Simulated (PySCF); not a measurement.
**Run report: C3H9Ga, geometry relaxation**

System: C3H9Ga (GaH2(iPr)), SMILES [H][Ga]([H])[CH](C)C.
Method: PBE0-D3(BJ)/def2-SVP geometry optimisation, gas phase (PySCF 2.14.0).

It belongs to a series of runs on one base structure; here: one ligand: H to iPr.

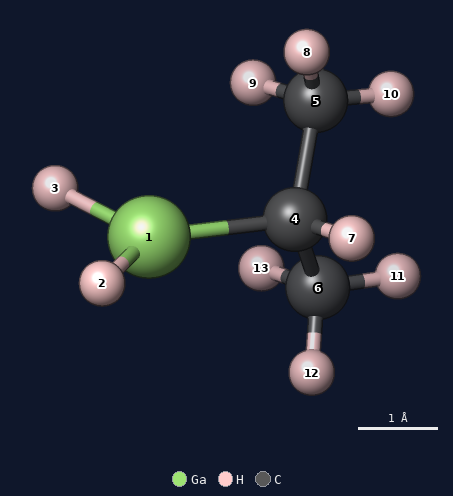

*The starting structure (ball-and-stick view, seen at an oblique angle; atoms are numbered from 1 in the order of the input). Sticks mark near contacts.*

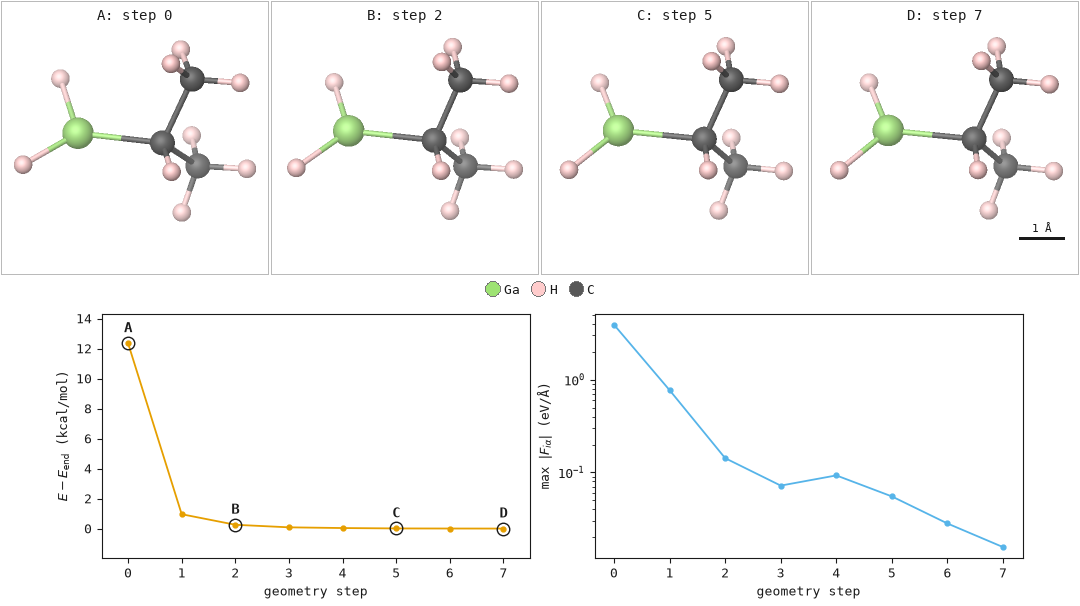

*Frames of the relaxation (ball-and-stick view, seen at a tilt) above the curves, on which the letters mark them (steps are counted from 0).*

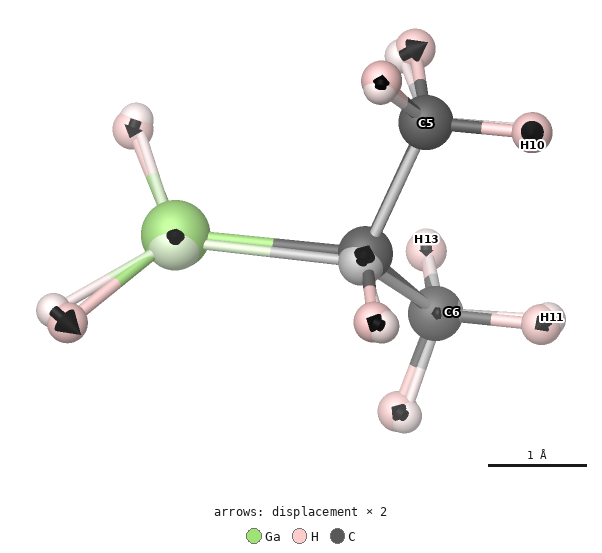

*Start (faint) and end (solid) with the displacements as black arrows, magnified 2 times (ball-and-stick view, seen at a tilt). The two geometries are laid on each other by the best rigid fit.*

H2 moves most after the best rigid fit: 0.20 Å. Largest moves by element: H 0.20 Å, C 0.13 Å, Ga 0.09 Å. Among the contacts that change: Ga1–H3 1.719 → 1.580 Å, C4–C5 1.621 → 1.527 Å, C4–C6 1.596 → 1.529 Å, Ga1–H2 1.528 → 1.578 Å. Among the angles that change: H2–Ga1–C4 131.1° → 122.6°, H8–C5–H10 114.8° → 107.1°, Ga1–C4–H7 115.1° → 107.4°. Over 7 geometry steps the energy falls by 12.4 kcal/mol. Largest force component: 3.9 eV/Å at the start, 0.016 eV/Å at the end. (Atoms are counted from 1 in the order of the input.)

These pictures come from the run below.

### Input file
```
{"job": {"xc": "PBE0", "basis": "def2-SVP", "d3": "d3bj", "grid": 1, "maxiter": 40, "shake": 0.03, "kind": "geom"}, "charge": 0, "multiplicity": 1}
Ga     1.367800     1.299290    -0.034620
H      2.863560     1.607560     0.008910
H      0.412180     2.723250    -0.156670
C      0.399750    -0.411920    -0.046500
C     -0.684390    -0.439930    -1.250850
C     -0.489410    -0.554130     1.271160
H      1.014640    -1.277810    -0.135650
H     -0.087270    -0.425770    -2.182720
H     -1.297050     0.500600    -1.139930
H     -1.349920    -1.290880    -1.149830
H     -1.129610    -1.471900     1.287570
H      0.223040    -0.637630     2.147580
H     -1.212690     0.327170     1.403740
```

The first line tells a small driver script what to run in PySCF; the rest is the geometry in Å.

Run as:
```bash
OMP_NUM_THREADS=1 python <driver script> task.json out
```

### Output
```
step   0  E = -2043.81461505  max force = 0.076030
step   1  E = -2043.83277506  max force = 0.015003
step   2  E = -2043.83389505  max force = 0.002775
step   3  E = -2043.83416759  max force = 0.001405
step   4  E = -2043.83424308  max force = 0.001809
step   5  E = -2043.83428483  max force = 0.001073
step   6  E = -2043.83429424  max force = 0.000549
step   7  E = -2043.83429923  max force = 0.000305
optimisation converged
```

### Trajectory as extended XYZ (Å, eV, eV/Å), 8 frames, from step=0 to step=7
```
13
Properties=species:S:1:pos:R:3:forces:R:3 step=0 energy=-55615.02844
Ga    1.3678    1.2993   -0.0346   -1.3717   1.3018  -0.2482
H     2.8636    1.6076    0.0089    0.7448  -0.0738   0.0759
H     0.4122    2.7233   -0.1567    0.6428  -1.2155   0.1395
C     0.3997   -0.4119   -0.0465   -3.9096   0.3609   0.1051
C    -0.6844   -0.4399   -1.2509    1.9864   1.7212   1.3504
C    -0.4894   -0.5541    1.2712    0.9262   0.6112   0.1332
H     1.0146   -1.2778   -0.1356    0.9041  -0.9706  -0.0401
H    -0.0873   -0.4258   -2.1827   -0.7292  -0.1278  -0.1762
H    -1.2971    0.5006   -1.1399    0.3767  -0.7106  -0.4436
H    -1.3499   -1.2909   -1.1498   -0.1327  -0.5362  -0.1781
H    -1.1296   -1.4719    1.2876    0.4331   0.3270  -0.2631
H     0.2230   -0.6376    2.1476   -0.9229   0.2254  -0.3855
H    -1.2127    0.3272    1.4037    1.0521  -0.9130  -0.0693
13
Properties=species:S:1:pos:R:3:forces:R:3 step=1 energy=-55615.52260
Ga    1.3090    1.3255   -0.0352    0.1198   0.1283  -0.0321
H     2.8705    1.5168    0.0370   -0.0011  -0.0176   0.0107
H     0.3607    2.5845   -0.1056    0.0292   0.0992   0.0145
C     0.3352   -0.3839   -0.0417   -0.7294  -0.4081  -0.2465
C    -0.6562   -0.4087   -1.2400    0.6111   0.2392   0.7715
C    -0.4517   -0.5179    1.2741    0.2652  -0.0123  -0.2510
H     0.9945   -1.2620   -0.1278    0.1904   0.0830  -0.0182
H    -0.1310   -0.4092   -2.2056   -0.0703  -0.1063  -0.1008
H    -1.2997    0.4825   -1.2023   -0.1476   0.0313  -0.1050
H    -1.3016   -1.2947   -1.1592   -0.0882  -0.1210  -0.2008
H    -1.0649   -1.4337    1.2623   -0.0648  -0.0579   0.0315
H     0.2050   -0.5798    2.1571   -0.0229   0.0415   0.0194
H    -1.1393    0.3286    1.4091   -0.0914   0.1006   0.1067
13
Properties=species:S:1:pos:R:3:forces:R:3 step=2 energy=-55615.55308
Ga    1.3045    1.3344   -0.0376    0.0721  -0.0074   0.0114
H     2.8708    1.5004    0.0398   -0.0116  -0.0391  -0.0014
H     0.4002    2.6257   -0.0877   -0.0110   0.0686  -0.0021
C     0.3127   -0.3843   -0.0453   -0.0898  -0.1427  -0.0223
C    -0.6535   -0.4135   -1.2298    0.0435   0.0400   0.0952
C    -0.4538   -0.5179    1.2723    0.0351  -0.0148  -0.0493
H     0.9980   -1.2461   -0.1352    0.0795   0.1269   0.0204
H    -0.1321   -0.4149   -2.1990    0.0021  -0.0354  -0.0531
H    -1.3251    0.4604   -1.2196   -0.0583   0.0068  -0.0160
H    -1.2904   -1.3143   -1.1870   -0.0265  -0.0221  -0.0779
H    -1.0622   -1.4394    1.2759   -0.0346  -0.0139   0.0265
H     0.2090   -0.5672    2.1495    0.0403   0.0017   0.0488
H    -1.1475    0.3245    1.4259   -0.0408   0.0312   0.0198
13
Properties=species:S:1:pos:R:3:forces:R:3 step=3 energy=-55615.56049
Ga    1.3021    1.3409   -0.0339   -0.0298   0.0031   0.0014
H     2.8720    1.4657    0.0473   -0.0062  -0.0220  -0.0002
H     0.4246    2.6575   -0.0793    0.0327  -0.0059  -0.0014
C     0.2991   -0.3789   -0.0463    0.0018   0.0141   0.0010
C    -0.6584   -0.4185   -1.2353   -0.0703  -0.0515  -0.0722
C    -0.4543   -0.5168    1.2778   -0.0339  -0.0040   0.0112
H     1.0106   -1.2188   -0.1334    0.0172   0.0531   0.0032
H    -0.1342   -0.4132   -2.2054    0.0259   0.0147   0.0205
H    -1.3531    0.4394   -1.2375    0.0195  -0.0049   0.0337
H    -1.2833   -1.3313   -1.2198    0.0217   0.0104   0.0227
H    -1.0557   -1.4443    1.2971    0.0029   0.0083   0.0050
H     0.2182   -0.5532    2.1508    0.0143  -0.0064  -0.0097
H    -1.1569    0.3193    1.4401    0.0043  -0.0090  -0.0154
13
Properties=species:S:1:pos:R:3:forces:R:3 step=4 energy=-55615.56255
Ga    1.2988    1.3451   -0.0331   -0.0269  -0.0073  -0.0017
H     2.8699    1.4446    0.0506    0.0066  -0.0142   0.0018
H     0.4454    2.6753   -0.0790    0.0120   0.0064  -0.0027
C     0.2923   -0.3729   -0.0474    0.0285   0.0561   0.0255
C    -0.6619   -0.4230   -1.2366   -0.0597  -0.0566  -0.0930
C    -0.4576   -0.5160    1.2775   -0.0179  -0.0047   0.0283
H     1.0178   -1.1996   -0.1333    0.0047  -0.0027   0.0022
H    -0.1337   -0.4088   -2.2047    0.0061   0.0230   0.0195
H    -1.3673    0.4259   -1.2359    0.0156  -0.0028   0.0177
H    -1.2741   -1.3443   -1.2257    0.0184   0.0106   0.0271
H    -1.0521   -1.4478    1.3020    0.0090   0.0033  -0.0047
H     0.2195   -0.5455    2.1475   -0.0040  -0.0040  -0.0079
H    -1.1663    0.3148    1.4403    0.0077  -0.0071  -0.0120
13
Properties=species:S:1:pos:R:3:forces:R:3 step=5 energy=-55615.56369
Ga    1.2965    1.3509   -0.0330   -0.0185   0.0039  -0.0057
H     2.8691    1.4230    0.0553    0.0073  -0.0033   0.0034
H     0.4674    2.6963   -0.0835    0.0068  -0.0048  -0.0026
C     0.2876   -0.3650   -0.0476    0.0157   0.0552   0.0064
C    -0.6657   -0.4285   -1.2387   -0.0025  -0.0279  -0.0128
C    -0.4612   -0.5148    1.2773   -0.0051  -0.0063   0.0065
H     1.0244   -1.1817   -0.1311   -0.0080  -0.0288  -0.0011
H    -0.1358   -0.4027   -2.2050   -0.0040   0.0137   0.0043
H    -1.3821    0.4106   -1.2329    0.0007  -0.0013   0.0003
H    -1.2625   -1.3591   -1.2258    0.0060   0.0014   0.0080
H    -1.0468   -1.4520    1.3019    0.0054  -0.0016  -0.0048
H     0.2168   -0.5386    2.1467   -0.0061   0.0018  -0.0002
H    -1.1771    0.3096    1.4385    0.0023  -0.0021  -0.0017
13
Properties=species:S:1:pos:R:3:forces:R:3 step=6 energy=-55615.56394
Ga    1.2963    1.3539   -0.0341   -0.0008  -0.0031  -0.0031
H     2.8697    1.4169    0.0583    0.0018   0.0003   0.0030
H     0.4760    2.7033   -0.0899   -0.0013   0.0018  -0.0035
C     0.2869   -0.3611   -0.0471    0.0105   0.0282   0.0026
C    -0.6663   -0.4309   -1.2383    0.0080  -0.0051   0.0111
C    -0.4630   -0.5139    1.2770    0.0013  -0.0057  -0.0006
H     1.0254   -1.1770   -0.1294   -0.0099  -0.0184   0.0004
H    -0.1371   -0.3997   -2.2046   -0.0039   0.0046  -0.0030
H    -1.3876    0.4037   -1.2306   -0.0044  -0.0022  -0.0033
H    -1.2563   -1.3654   -1.2232    0.0011  -0.0031  -0.0035
H    -1.0445   -1.4537    1.2994    0.0023  -0.0009  -0.0014
H     0.2135   -0.5358    2.1476   -0.0039   0.0036   0.0008
H    -1.1824    0.3075    1.4370   -0.0009  -0.0001   0.0006
13
Properties=species:S:1:pos:R:3:forces:R:3 step=7 energy=-55615.56408
Ga    1.2969    1.3560   -0.0356    0.0074  -0.0024  -0.0011
H     2.8704    1.4141    0.0627   -0.0024   0.0024   0.0026
H     0.4814    2.7079   -0.0997   -0.0023  -0.0002  -0.0038
C     0.2871   -0.3583   -0.0460    0.0021  -0.0009  -0.0021
C    -0.6659   -0.4329   -1.2373    0.0071   0.0098   0.0157
C    -0.4645   -0.5128    1.2771    0.0025  -0.0014  -0.0023
H     1.0249   -1.1753   -0.1266   -0.0063  -0.0032   0.0002
H    -0.1379   -0.3970   -2.2041   -0.0008  -0.0016  -0.0043
H    -1.3921    0.3977   -1.2289   -0.0042  -0.0023  -0.0015
H    -1.2504   -1.3707   -1.2219    0.0005  -0.0046  -0.0075
H    -1.0426   -1.4546    1.2978   -0.0004  -0.0003   0.0017
H     0.2100   -0.5325    2.1491   -0.0001   0.0035   0.0019
H    -1.1867    0.3063    1.4356   -0.0032   0.0011   0.0007
```

### Results in brief

- outcome: converged
- total energy: −2043.834299 hartree
- dipole moment: 0.81 D
- point group: C1
- hardware: 1 CPU thread, shared host
- wall time: 45 s
- peak memory: 0.47 GiB

Hardware: one thread of Arm Neoverse V1. The machine was shared with other jobs.
